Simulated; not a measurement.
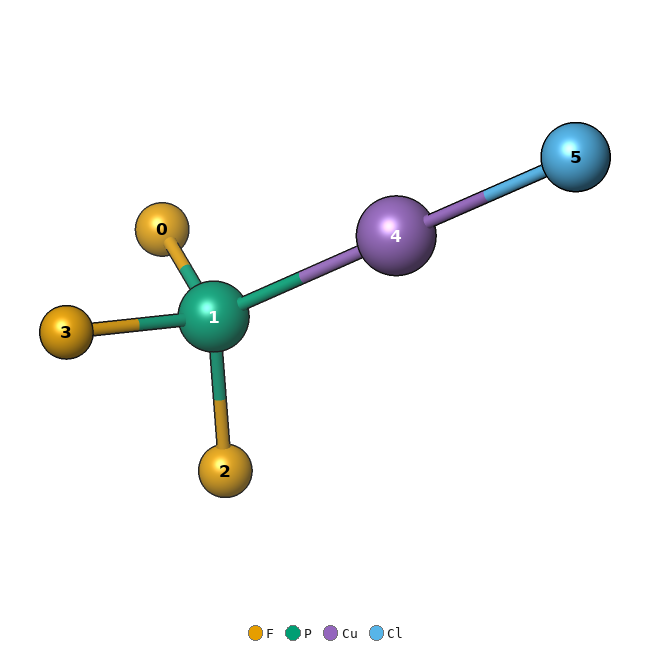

The picture shows the input geometry. Atoms are numbered from 0, in the order of the input.

Input file:

```yaml
crystal:
  periodic: [false, false, false]
  atoms:
    - {symbol: F, position_ang: [0.683159, -0.784074, 1.669554]}
    - {symbol: P, position_ang: [0.410527, -0.530602, 0.169060]}
    - {symbol: F, position_ang: [-0.031339, -1.948450, -0.260462]}
    - {symbol: F, position_ang: [1.861252, -0.535015, -0.365251]}
    - {symbol: Cu, position_ang: [-0.843647, 1.102820, -0.353110]}
    - {symbol: Cl, position_ang: [-2.079952, 2.695322, -0.859792]}
basis:
  gaussian: {orbitals: def2-SVP}
magnetization: {spin_polarized: true, initial_magnetization: 0}
hamiltonian: {xc: {name: PBE}}
md: {timestep: 1 fs, n_steps: 30, ensemble: nve, temperature: 500, initial_velocities: maxwell_boltzmann, seed: 618}
```

It was started with:

```sh
dft run in.yaml --threads 4 --pin off --events-out ev --progress --plain --max-ram 10444MiB
```

Output (its end):

```
mean field -74563.61936945 eV, -2740.1624707909 hartree, gradient 1.3e-5 eV, S^2 0.000000; 1 other end points of the search recorded, 0 dependent functions left out
the calculation of the forces begins
reference -74563.61942854 eV, -2740.1624729625 hartree; 44, 44 occupied and 65, 65 virtual orbitals, 1230 factors
md step    30: t =    30.00 fs  T =   499.6 K  F+E_penalty+E_count = -74563.61936945 eV  E_kin = 0.258295 eV  conserved = -74563.36107416 eV  (32 SCF iters)
Total energy: -74563.61942854 eV, -2740.1624729625 hartree
Atom 0 at     0.677588    -0.810653     1.731032 Å, force     0.173318    -0.210837     0.229032 eV/Å
Atom 1 at     0.331921    -0.610963     0.192075 Å, force    -0.224642     1.586793    -0.424142 eV/Å
Atom 2 at     0.118225    -2.109664    -0.245825 Å, force    -0.550977    -0.752368    -0.031518 eV/Å
Atom 3 at     1.770933    -0.462615    -0.464437 Å, force     0.692397     0.088738     0.083935 eV/Å
Atom 4 at    -0.812912     1.172852    -0.341069 Å, force    -0.020689    -1.027458     0.217702 eV/Å
Atom 5 at    -2.095131     2.701842    -0.889121 Å, force    -0.069407     0.315132    -0.075010 eV/Å
Dipole moment:     0.476273    -0.684771     0.249093 e Å
```

The calculation finished and met its thresholds.

Time and hardware: the calculation behind this (6 atoms in its input) took 50 s of wall time on 4 threads of Arm Neoverse V2. The host was shared, so the time is rough. The program was a development build.
